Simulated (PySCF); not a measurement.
# C₃H₉AlS: core binding energies at several levels of theory, part 2 of 4

PySCF 2.14.0. Atoms count from 0. Earlier steps stand in the parts before.

## Step 5: Core-electron binding energies: PBE0, X2C

The job: settings as JSON, then the geometry in Å.

```
{"job": {"kind": "xps", "xc": "PBE0"}, "charge": 0, "multiplicity": 1}
C     -0.993323    -1.514062     0.296503
C     -0.295749    -0.185933     0.053517
C     -1.250763     0.994340     0.095169
S      1.024475     0.026246     1.340977
Al     2.725817     0.702047     0.169601
H     -1.463631    -1.532877     1.292265
H     -0.285919    -2.353720     0.240472
H     -1.782140    -1.672912    -0.456628
H      0.204138    -0.214104    -0.928317
H     -0.732875     1.938299    -0.128457
H     -1.712402     1.089949     1.090359
H     -2.055986     0.859428    -0.645737
H      2.546410     0.826154    -1.404507
H      4.062795     1.022527     0.956409
```

Method: delta-SCF UKS PBE0, pcX-2 on the ionised atom, pcseg-1 elsewhere, spin-free X2C.

Standard output:

```text
ground state, core basis on atom 0 (C), 154 functions
  cycle   1  E = -761.32474742  |g| = 3.51e-01
  cycle   2  E = -761.31315089  |g| = 4.07e-01
  cycle   3  E = -761.36367952  |g| = 4.23e-02
  cycle   4  E = -761.36417279  |g| = 2.12e-02
  cycle   5  E = -761.36430226  |g| = 3.59e-03
  cycle   6  E = -761.36430436  |g| = 1.10e-03
  cycle   7  E = -761.36430492  |g| = 3.47e-04
  E(ground) = -761.36443078 Eh
hole in C 1s of atom 0
  cycle   1  E = -750.14483294  |g| = 1.51e+00
  cycle   2  E = -749.78208233  |g| = 1.59e+00
  cycle   3  E = -750.66981059  |g| = 2.59e-01
  cycle   4  E = -750.69483989  |g| = 9.29e-02
  cycle   5  E = -750.69924978  |g| = 2.59e-02
  cycle   6  E = -750.69957858  |g| = 5.94e-03
  cycle   7  E = -750.69960103  |g| = 1.98e-03
  cycle   8  E = -750.69960512  |g| = 9.10e-04
  cycle   9  E = -750.69960532  |g| = 3.25e-04
  E(ion) = -750.69962880 Eh   <S^2> = 0.7629   hole on atom = 1.000   binding energy = 290.204 eV
ground state, core basis on atom 1 (C), 154 functions
  cycle   1  E = -761.36680615  |g| = 5.92e-02
  cycle   2  E = -761.36674610  |g| = 2.29e-02
  cycle   3  E = -761.36674376  |g| = 2.30e-02
  cycle   4  E = -761.36688035  |g| = 1.48e-03
  cycle   5  E = -761.36688019  |g| = 1.54e-04
  E(ground) = -761.36678561 Eh
hole in C 1s of atom 1
  cycle   1  E = -750.09896997  |g| = 1.53e+00
  cycle   2  E = -749.14905784  |g| = 2.00e+00
  cycle   3  E = -750.62299745  |g| = 3.35e-01
  cycle   4  E = -750.67192908  |g| = 1.02e-01
  cycle   5  E = -750.67750777  |g| = 1.84e-02
  cycle   6  E = -750.67771063  |g| = 4.58e-03
  cycle   7  E = -750.67772992  |g| = 2.39e-03
  cycle   8  E = -750.67773687  |g| = 7.94e-04
  cycle   9  E = -750.67773962  |g| = 2.30e-04
  E(ion) = -750.67762307 Eh   <S^2> = 0.7688   hole on atom = 1.000   binding energy = 290.867 eV
ground state, core basis on atom 3 (S), 165 functions
  cycle   1  E = -761.50012917  |g| = 2.78e-01
  cycle   2  E = -761.50015751  |g| = 3.62e-02
  cycle   3  E = -761.50005518  |g| = 3.55e-02
  cycle   4  E = -761.50033310  |g| = 6.88e-03
  cycle   5  E = -761.50034589  |g| = 9.94e-04
  cycle   6  E = -761.50034613  |g| = 1.65e-04
  E(ground) = -761.50048199 Eh
hole in S 1s of atom 3
  cycle   1  E = -669.38334281  |g| = 5.14e+00
  cycle   2  E = -669.83024926  |g| = 2.06e+00
  cycle   3  E = -670.32719266  |g| = 7.45e-01
  cycle   4  E = -670.57777596  |g| = 2.30e-01
  cycle   5  E = -670.60532658  |g| = 5.81e-02
  cycle   6  E = -670.60692871  |g| = 1.88e-02
  cycle   7  E = -670.60709586  |g| = 5.04e-03
  cycle   8  E = -670.60710847  |g| = 5.13e-04
  cycle   9  E = -670.60710838  |g| = 2.60e-04
  E(ion) = -670.60713660 Eh   <S^2> = 0.7517   hole on atom = 1.000   binding energy = 2473.334 eV
hole in S 2p of atom 3
  cycle   1  E = -754.86736941  |g| = 1.52e+00
  cycle   2  E = -754.87090740  |g| = 1.17e+00
  cycle   3  E = -755.29445201  |g| = 1.80e-01
  cycle   4  E = -755.31122978  |g| = 7.33e-02
  cycle   5  E = -755.31394733  |g| = 2.21e-02
  cycle   6  E = -755.31420677  |g| = 4.10e-03
  cycle   7  E = -755.31421457  |g| = 1.21e-03
  cycle   8  E = -755.31421609  |g| = 4.21e-04
  E(ion) = -755.31429612 Eh   <S^2> = 0.7537   hole on atom = 1.001   binding energy = 168.335 eV
  2p3/2 = 167.844 eV   2p1/2 = 169.063 eV
ground state, core basis on atom 4 (Al), 165 functions
  cycle   1  E = -761.40650093  |g| = 1.77e-01
  cycle   2  E = -761.40653381  |g| = 2.12e-02
  cycle   3  E = -761.40651607  |g| = 1.89e-02
  cycle   4  E = -761.40659902  |g| = 3.83e-03
  cycle   5  E = -761.40660294  |g| = 3.63e-04
  E(ground) = -761.40676683 Eh
hole in Al 1s of atom 4
  cycle   1  E = -702.86662916  |g| = 4.02e+00
  cycle   2  E = -702.82282027  |g| = 2.00e+00
  cycle   3  E = -703.39199667  |g| = 8.14e-01
  cycle   4  E = -703.79088821  |g| = 3.80e-01
  cycle   5  E = -703.89125558  |g| = 6.80e-02
  cycle   6  E = -703.89399542  |g| = 2.52e-02
  cycle   7  E = -703.89438841  |g| = 5.93e-03
  cycle   8  E = -703.89440719  |g| = 2.36e-03
  cycle   9  E = -703.89441140  |g| = 8.81e-04
  cycle  10  E = -703.89441220  |g| = 4.23e-04
  E(ion) = -703.89458529 Eh   <S^2> = 0.7535   hole on atom = 1.000   binding energy = 1564.986 eV
hole in Al 2p of atom 4
  cycle   1  E = -758.16507090  |g| = 1.07e+00
  cycle   2  E = -757.94799827  |g| = 1.01e+00
  cycle   3  E = -758.31678467  |g| = 4.08e-01
  cycle   4  E = -758.44564648  |g| = 6.71e-02
  cycle   5  E = -758.44821959  |g| = 2.19e-02
  cycle   6  E = -758.44857657  |g| = 6.19e-03
  cycle   7  E = -758.44861537  |g| = 2.19e-03
  cycle   8  E = -758.44863255  |g| = 1.31e-03
  cycle   9  E = -758.44864653  |g| = 8.03e-04
  cycle  10  E = -758.44865216  |g| = 3.50e-04
  E(ion) = -758.44880736 Eh   <S^2> = 0.7721   hole on atom = 1.003   binding energy = 80.490 eV
  2p3/2 = 80.212 eV   2p1/2 = 80.661 eV
```

It took 51 s on 1 thread of Arm Neoverse V1, shared host; peak memory 0.73 GiB.

Binding energies by hole, beside the orbital energy of the ground state; the difference holds orbital relaxation and, for a density functional, its self-interaction error:

```
       hole  stands for                 environment  ΔSCF (eV; 2p as the shell's mean)  −ε (eV)   ⟨S²⟩
  C1s on C0      C0, C2               methyl carbon                             290.20    278.3  0.763
  C1s on C1          C1          sp3 CH bonded to S                             290.87    279.6  0.769
  S1s on S3          S3      sulfur bonded to C, Al                            2473.33   2429.3  0.752
  S2p on S3          S3      sulfur bonded to C, Al                             168.25    161.0  0.754
Al1s on Al4         Al4  aluminium bonded to S, 2 H                            1564.99   1531.0  0.754
Al2p on Al4         Al4  aluminium bonded to S, 2 H                              80.36     73.8  0.772
```

Each hole run stands for the others of its class of like atoms.

With the spin-orbit splitting: S3 2p3/2 167.84, 2p1/2 169.06 eV; Al4 2p3/2 80.21, 2p1/2 80.66 eV. The table gives each 2p level as the mean over the whole 2p shell (two parts 2p3/2, one part 2p1/2), which differs a little from the single hole in the log.

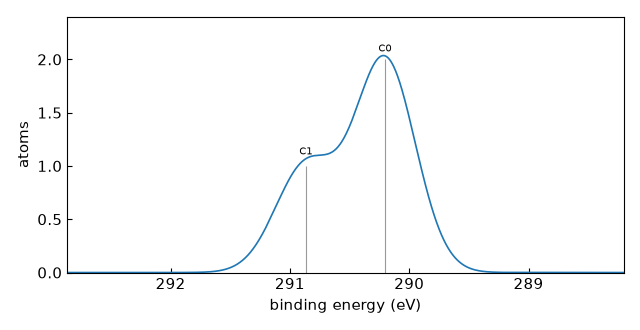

The C1s photoelectron lines, weighted by the number of atoms. Lines are broadened to a width of 0.60 eV (Gaussian).

## Step 6: X-ray photoelectron lines: PBE, X2C

Settings changed since step 5:

```diff
@@ -1,2 +1,2 @@
-{"job": {"kind": "xps", "xc": "PBE0"}, "charge": 0, "multiplicity": 1}
+{"job": {"kind": "xps", "xc": "PBE"}, "charge": 0, "multiplicity": 1}
 C     -0.993323    -1.514062     0.296503
```

Method: delta-SCF UKS PBE, pcX-2 on the ionised atom, pcseg-1 elsewhere, spin-free X2C.

Standard output:

```text
ground state, core basis on atom 0 (C), 154 functions
  cycle   1  E = -761.21207543  |g| = 4.94e-01
  cycle   2  E = -761.05046190  |g| = 8.60e-01
  cycle   3  E = -761.27983449  |g| = 1.50e-01
  cycle   4  E = -761.28797213  |g| = 4.32e-02
  cycle   5  E = -761.28847920  |g| = 8.70e-03
  cycle   6  E = -761.28850349  |g| = 2.15e-03
  cycle   7  E = -761.28850455  |g| = 4.17e-04
  E(ground) = -761.28868244 Eh
hole in C 1s of atom 0
  cycle   1  E = -750.08022965  |g| = 1.52e+00
  cycle   2  E = -748.47902126  |g| = 2.29e+00
  cycle   3  E = -750.52989440  |g| = 4.22e-01
  cycle   4  E = -750.55295399  |g| = 3.93e-01
  cycle   5  E = -750.63381293  |g| = 8.03e-02
  cycle   6  E = -750.63671433  |g| = 2.18e-02
  cycle   7  E = -750.63699545  |g| = 5.61e-03
  cycle   8  E = -750.63700968  |g| = 2.46e-03
  cycle   9  E = -750.63701357  |g| = 5.69e-04
  cycle  10  E = -750.63701371  |g| = 3.36e-04
  E(ion) = -750.63706118 Eh   <S^2> = 0.7606   hole on atom = 1.000   binding energy = 289.845 eV
ground state, core basis on atom 1 (C), 154 functions
  cycle   1  E = -761.29024922  |g| = 7.36e-02
  cycle   2  E = -761.28996883  |g| = 3.83e-02
  cycle   3  E = -761.28974107  |g| = 4.79e-02
  cycle   4  E = -761.29034929  |g| = 2.57e-03
  cycle   5  E = -761.29034965  |g| = 4.82e-04
  E(ground) = -761.29024106 Eh
hole in C 1s of atom 1
  cycle   1  E = -750.03585703  |g| = 1.54e+00
  cycle   2  E = -747.48979479  |g| = 2.67e+00
  cycle   3  E = -750.37656407  |g| = 5.68e-01
  cycle   4  E = -750.47782418  |g| = 4.21e-01
  cycle   5  E = -750.60771150  |g| = 1.20e-01
  cycle   6  E = -750.61451246  |g| = 3.94e-02
  cycle   7  E = -750.61547030  |g| = 1.00e-02
  cycle   8  E = -750.61553693  |g| = 2.34e-03
  cycle   9  E = -750.61553793  |g| = 5.54e-04
  cycle  10  E = -750.61553797  |g| = 1.81e-04
  E(ion) = -750.61541044 Eh   <S^2> = 0.7646   hole on atom = 1.000   binding energy = 290.477 eV
ground state, core basis on atom 3 (S), 165 functions
  cycle   1  E = -761.42520519  |g| = 3.54e-01
  cycle   2  E = -761.42514650  |g| = 5.18e-02
  cycle   3  E = -761.42460349  |g| = 6.16e-02
  cycle   4  E = -761.42542326  |g| = 1.66e-02
  cycle   5  E = -761.42549905  |g| = 3.18e-03
  cycle   6  E = -761.42550227  |g| = 4.66e-04
  E(ground) = -761.42564833 Eh
hole in S 1s of atom 3
  cycle   1  E = -669.34707675  |g| = 5.18e+00
  cycle   2  E = -669.00399462  |g| = 2.59e+00
  cycle   3  E = -668.19662354  |g| = 1.78e+00
  cycle   4  E = -670.46777118  |g| = 4.09e-01
  cycle   5  E = -670.56587588  |g| = 1.61e-01
  cycle   6  E = -670.57780568  |g| = 6.43e-02
  cycle   7  E = -670.57988308  |g| = 1.23e-02
  cycle   8  E = -670.57996314  |g| = 2.50e-03
  cycle   9  E = -670.57996604  |g| = 6.40e-04
  cycle  10  E = -670.57996556  |g| = 2.53e-04
  E(ion) = -670.57998817 Eh   <S^2> = 0.7513   hole on atom = 1.000   binding energy = 2472.036 eV
hole in S 2p of atom 3
  cycle   1  E = -754.80105270  |g| = 1.53e+00
  cycle   2  E = -754.21815117  |g| = 1.62e+00
  cycle   3  E = -755.14399366  |g| = 3.95e-01
  cycle   4  E = -755.23684702  |g| = 1.60e-01
  cycle   5  E = -755.24816216  |g| = 7.42e-02
  cycle   6  E = -755.25099901  |g| = 1.22e-02
  cycle   7  E = -755.25107604  |g| = 4.64e-03
  cycle   8  E = -755.25108562  |g| = 1.04e-03
  cycle   9  E = -755.25108794  |g| = 2.69e-04
  E(ion) = -755.25117557 Eh   <S^2> = 0.7521   hole on atom = 1.001   binding energy = 168.016 eV
  2p3/2 = 167.501 eV   2p1/2 = 168.733 eV
ground state, core basis on atom 4 (Al), 165 functions
  cycle   1  E = -761.33086380  |g| = 2.27e-01
  cycle   2  E = -761.33085443  |g| = 3.47e-02
  cycle   3  E = -761.33065041  |g| = 3.84e-02
  cycle   4  E = -761.33095347  |g| = 1.31e-02
  cycle   5  E = -761.33100232  |g| = 8.92e-04
  cycle   6  E = -761.33100188  |g| = 2.64e-04
  E(ground) = -761.33120434 Eh
hole in Al 1s of atom 4
  cycle   1  E = -702.81939780  |g| = 4.04e+00
  cycle   2  E = -701.91829725  |g| = 2.48e+00
  cycle   3  E = -701.05226450  |g| = 1.74e+00
  cycle   4  E = -703.56741523  |g| = 6.52e-01
  cycle   5  E = -703.81772678  |g| = 2.59e-01
  cycle   6  E = -703.85203464  |g| = 9.10e-02
  cycle   7  E = -703.85737176  |g| = 3.18e-02
  cycle   8  E = -703.85790660  |g| = 1.25e-02
  cycle   9  E = -703.85799198  |g| = 4.42e-03
  cycle  10  E = -703.85800781  |g| = 9.38e-04
  cycle  11  E = -703.85800764  |g| = 2.10e-04
  E(ion) = -703.85822420 Eh   <S^2> = 0.7529   hole on atom = 1.000   binding energy = 1563.919 eV
hole in Al 2p of atom 4
  cycle   1  E = -758.09583901  |g| = 1.08e+00
  cycle   2  E = -757.24852497  |g| = 1.40e+00
  cycle   3  E = -758.08473522  |g| = 5.94e-01
  cycle   4  E = -758.37246076  |g| = 1.36e-01
  cycle   5  E = -758.37983459  |g| = 7.36e-02
  cycle   6  E = -758.38397755  |g| = 2.14e-02
  cycle   7  E = -758.38427020  |g| = 6.94e-03
  cycle   8  E = -758.38429689  |g| = 1.65e-03
  cycle   9  E = -758.38429915  |g| = 4.26e-04
  E(ion) = -758.38449187 Eh   <S^2> = 0.7624   hole on atom = 1.003   binding energy = 80.184 eV
  2p3/2 = 79.878 eV   2p1/2 = 80.346 eV
```

It took 27 s on 1 thread of Arm Neoverse V1, shared host; peak memory 0.7 GiB.

Binding energies by hole, beside the orbital energy of the ground state; the difference holds orbital relaxation and, for a density functional, its self-interaction error:

```
       hole  stands for                 environment  ΔSCF (eV; 2p as the shell's mean)  −ε (eV)   ⟨S²⟩
  C1s on C0      C0, C2               methyl carbon                             289.85    269.1  0.761
  C1s on C1          C1          sp3 CH bonded to S                             290.48    270.4  0.765
  S1s on S3          S3      sulfur bonded to C, Al                            2472.04   2402.6  0.751
  S2p on S3          S3      sulfur bonded to C, Al                             167.91    154.4  0.752
Al1s on Al4         Al4  aluminium bonded to S, 2 H                            1563.92   1509.7  0.753
Al2p on Al4         Al4  aluminium bonded to S, 2 H                              80.03     68.9  0.762
```

Each hole run stands for the others of its class of like atoms.

With the spin-orbit splitting: S3 2p3/2 167.50, 2p1/2 168.73 eV; Al4 2p3/2 79.88, 2p1/2 80.35 eV. The table gives each 2p level as the mean over the whole 2p shell (two parts 2p3/2, one part 2p1/2), which differs a little from the single hole in the log.

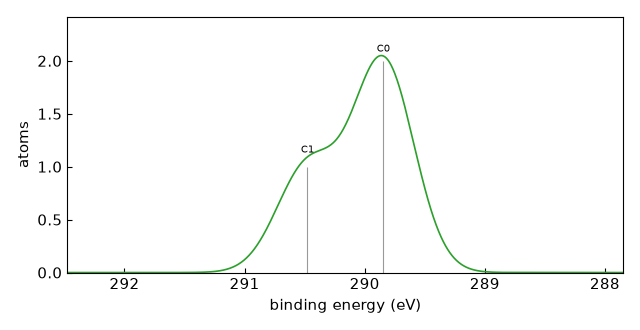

The C1s photoelectron lines, weighted by the number of atoms. Lines are broadened to a width of 0.60 eV (Gaussian).

## Step 7: Core-electron binding energies: HF, X2C

Settings changed since step 6:

```diff
@@ -1,2 +1,2 @@
-{"job": {"kind": "xps", "xc": "PBE"}, "charge": 0, "multiplicity": 1}
+{"job": {"kind": "xps", "xc": "HF"}, "charge": 0, "multiplicity": 1}
 C     -0.993323    -1.514062     0.296503
```

Method: delta-SCF UKS HF, pcX-2 on the ionised atom, pcseg-1 elsewhere, spin-free X2C.

Standard output:

```text
ground state, core basis on atom 0 (C), 154 functions
  cycle   1  E = -759.60351300  |g| = 4.26e-01
  cycle   2  E = -759.66610995  |g| = 1.94e-01
  cycle   3  E = -759.67654257  |g| = 5.61e-02
  cycle   4  E = -759.67789114  |g| = 1.11e-02
  cycle   5  E = -759.67793957  |g| = 3.03e-03
  cycle   6  E = -759.67794612  |g| = 9.90e-04
  cycle   7  E = -759.67794695  |g| = 3.02e-04
  E(ground) = -759.67794695 Eh
hole in C 1s of atom 0
  cycle   1  E = -748.44703902  |g| = 1.49e+00
  cycle   2  E = -748.80741059  |g| = 7.54e-01
  cycle   3  E = -748.99545245  |g| = 1.03e-01
  cycle   4  E = -749.00009353  |g| = 2.18e-02
  cycle   5  E = -749.00066918  |g| = 1.43e-02
  cycle   6  E = -749.00106554  |g| = 7.45e-03
  cycle   7  E = -749.00119865  |g| = 2.50e-03
  cycle   8  E = -749.00121063  |g| = 8.41e-04
  cycle   9  E = -749.00121191  |g| = 3.40e-04
  E(ion) = -749.00121191 Eh   <S^2> = 0.7862   hole on atom = 1.000   binding energy = 290.529 eV
ground state, core basis on atom 1 (C), 154 functions
  cycle   1  E = -759.68270253  |g| = 2.98e-02
  cycle   2  E = -759.68281751  |g| = 6.38e-03
  cycle   3  E = -759.68282622  |g| = 3.15e-03
  cycle   4  E = -759.68282887  |g| = 3.70e-04
  E(ground) = -759.68282887 Eh
hole in C 1s of atom 1
  cycle   1  E = -748.40499806  |g| = 1.50e+00
  cycle   2  E = -748.66328128  |g| = 9.52e-01
  cycle   3  E = -748.97638193  |g| = 1.41e-01
  cycle   4  E = -748.98601528  |g| = 2.84e-02
  cycle   5  E = -748.98699201  |g| = 1.68e-02
  cycle   6  E = -748.98771286  |g| = 9.83e-03
  cycle   7  E = -748.98807671  |g| = 4.23e-03
  cycle   8  E = -748.98814161  |g| = 2.02e-03
  cycle   9  E = -748.98815605  |g| = 1.03e-03
  cycle  10  E = -748.98816036  |g| = 4.27e-04
  E(ion) = -748.98816036 Eh   <S^2> = 0.8160   hole on atom = 1.000   binding energy = 291.017 eV
ground state, core basis on atom 3 (S), 165 functions
  cycle   1  E = -759.81390054  |g| = 9.89e-02
  cycle   2  E = -759.81411392  |g| = 1.14e-02
  cycle   3  E = -759.81413254  |g| = 5.00e-03
  cycle   4  E = -759.81413889  |g| = 1.19e-03
  cycle   5  E = -759.81413955  |g| = 3.86e-04
  E(ground) = -759.81413955 Eh
hole in S 1s of atom 3
  cycle   1  E = -667.59738130  |g| = 5.05e+00
  cycle   2  E = -668.63782257  |g| = 1.16e+00
  cycle   3  E = -668.78842269  |g| = 1.37e-01
  cycle   4  E = -668.79399145  |g| = 2.76e-02
  cycle   5  E = -668.79433343  |g| = 5.96e-03
  cycle   6  E = -668.79436804  |g| = 2.87e-03
  cycle   7  E = -668.79437867  |g| = 1.30e-03
  cycle   8  E = -668.79438254  |g| = 6.27e-04
  cycle   9  E = -668.79438363  |g| = 2.98e-04
  E(ion) = -668.79438363 Eh   <S^2> = 0.7540   hole on atom = 1.000   binding energy = 2476.774 eV
hole in S 2p of atom 3
  cycle   1  E = -753.20223349  |g| = 1.49e+00
  cycle   2  E = -753.57258278  |g| = 5.64e-01
  cycle   3  E = -753.63963775  |g| = 3.50e-02
  cycle   4  E = -753.64053340  |g| = 1.54e-02
  cycle   5  E = -753.64074913  |g| = 7.38e-03
  cycle   6  E = -753.64085053  |g| = 4.17e-03
  cycle   7  E = -753.64089107  |g| = 2.08e-03
  cycle   8  E = -753.64090383  |g| = 8.27e-04
  cycle   9  E = -753.64090583  |g| = 3.02e-04
  E(ion) = -753.64090583 Eh   <S^2> = 0.7655   hole on atom = 1.001   binding energy = 167.982 eV
  2p3/2 = 167.575 eV   2p1/2 = 168.759 eV
ground state, core basis on atom 4 (Al), 165 functions
  cycle   1  E = -759.72209875  |g| = 6.29e-02
  cycle   2  E = -759.72227633  |g| = 6.24e-03
  cycle   3  E = -759.72228660  |g| = 1.95e-03
  cycle   4  E = -759.72228815  |g| = 6.64e-04
  cycle   5  E = -759.72228845  |g| = 2.05e-04
  E(ground) = -759.72228845 Eh
hole in Al 1s of atom 4
  cycle   1  E = -701.11676016  |g| = 3.96e+00
  cycle   2  E = -702.00942110  |g| = 9.82e-01
  cycle   3  E = -702.10775292  |g| = 1.07e-01
  cycle   4  E = -702.11237220  |g| = 4.15e-02
  cycle   5  E = -702.11349072  |g| = 6.35e-03
  cycle   6  E = -702.11354880  |g| = 2.99e-03
  cycle   7  E = -702.11356849  |g| = 1.91e-03
  cycle   8  E = -702.11358456  |g| = 1.19e-03
  cycle   9  E = -702.11359372  |g| = 8.39e-04
  cycle  10  E = -702.11359909  |g| = 6.21e-04
  cycle  11  E = -702.11360453  |g| = 3.19e-04
  E(ion) = -702.11360453 Eh   <S^2> = 0.7579   hole on atom = 1.000   binding energy = 1567.612 eV
hole in Al 2p of atom 4
  cycle   1  E = -756.50851875  |g| = 1.06e+00
  cycle   2  E = -756.75347756  |g| = 3.50e-01
  cycle   3  E = -756.77934966  |g| = 4.72e-02
  cycle   4  E = -756.78065723  |g| = 2.03e-02
  cycle   5  E = -756.78100697  |g| = 6.16e-03
  cycle   6  E = -756.78113396  |g| = 4.65e-03
  cycle   7  E = -756.78123478  |g| = 3.71e-03
  cycle   8  E = -756.78136474  |g| = 2.40e-03
  cycle   9  E = -756.78143871  |g| = 1.36e-03
  cycle  10  E = -756.78145686  |g| = 5.94e-04
  cycle  11  E = -756.78146043  |g| = 2.43e-04
  E(ion) = -756.78146043 Eh   <S^2> = 0.7963   hole on atom = 1.003   binding energy = 80.024 eV
  2p3/2 = 79.850 eV   2p1/2 = 80.251 eV
```

Wall time 33 s (1 thread of Arm Neoverse V1, shared host); peak memory 0.65 GiB.

The holes in one table. −ε is the ground-state orbital energy:

```
       hole  stands for                 environment  ΔSCF (eV; 2p as the shell's mean)  −ε (eV)   ⟨S²⟩
  C1s on C0      C0, C2               methyl carbon                             290.53    305.6  0.786
  C1s on C1          C1          sp3 CH bonded to S                             291.02    306.9  0.816
  S1s on S3          S3      sulfur bonded to C, Al                            2476.77   2509.3  0.754
  S2p on S3          S3      sulfur bonded to C, Al                             167.97    179.9  0.765
Al1s on Al4         Al4  aluminium bonded to S, 2 H                            1567.61   1594.7  0.758
Al2p on Al4         Al4  aluminium bonded to S, 2 H                              79.98     87.4  0.796
```

Each hole run stands for the others of its class of like atoms.

With the spin-orbit splitting: S3 2p3/2 167.57, 2p1/2 168.76 eV; Al4 2p3/2 79.85, 2p1/2 80.25 eV. The table gives each 2p level as the mean over the whole 2p shell (two parts 2p3/2, one part 2p1/2), which differs a little from the single hole in the log.

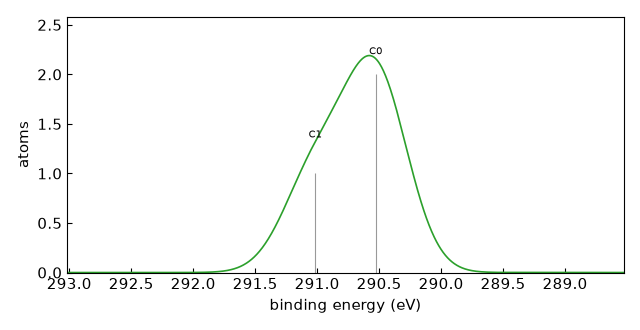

The C1s photoelectron lines, weighted by the number of atoms. Lines are broadened to a width of 0.60 eV (Gaussian).

(Part 2 of 4 ends here.)
